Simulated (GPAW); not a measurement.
# Eigenchannels: one Mg atom in a carbon chain

The transmission of one Mg atom in a carbon chain is taken apart here into eigenchannels, independent ways through the junction (LDA in GPAW, DZP basis). They are numbered by size at each energy, so that one number can stand for different waves at different energies. The atoms stand where they were built, without relaxation. Both spins are treated alike.

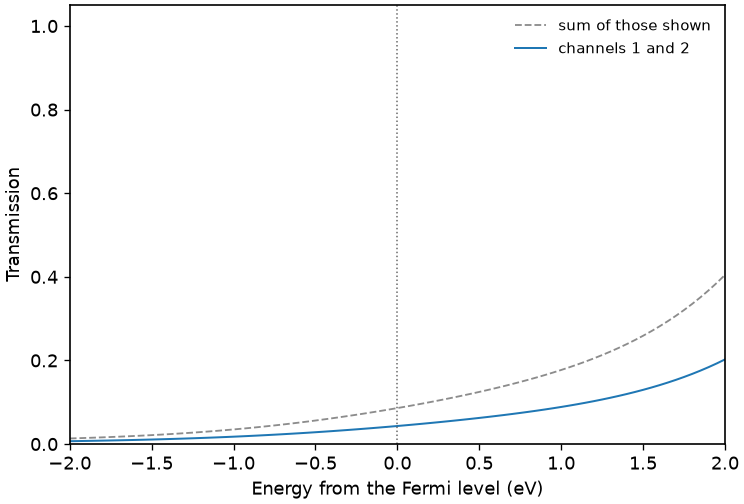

At the Fermi level channel 1, channel 2 and channel 3 pass 0.04, 0.04 and 0.00 of an electron wave for each spin. In this window channel 2 passes more than a tenth only from 1.20 eV on. The leads are straight, evenly spaced chains, which a free chain of such atoms needn't be.

Values given without a source come from calculations.

Cost of the run (GPAW, transmission, LDA, LCAO, MgC12, 13 atoms, k-mesh 1×1×4, basis dzp, transverse mesh 1×1): 37 s of wall time on 1 thread of Arm Neoverse N1, shared host.
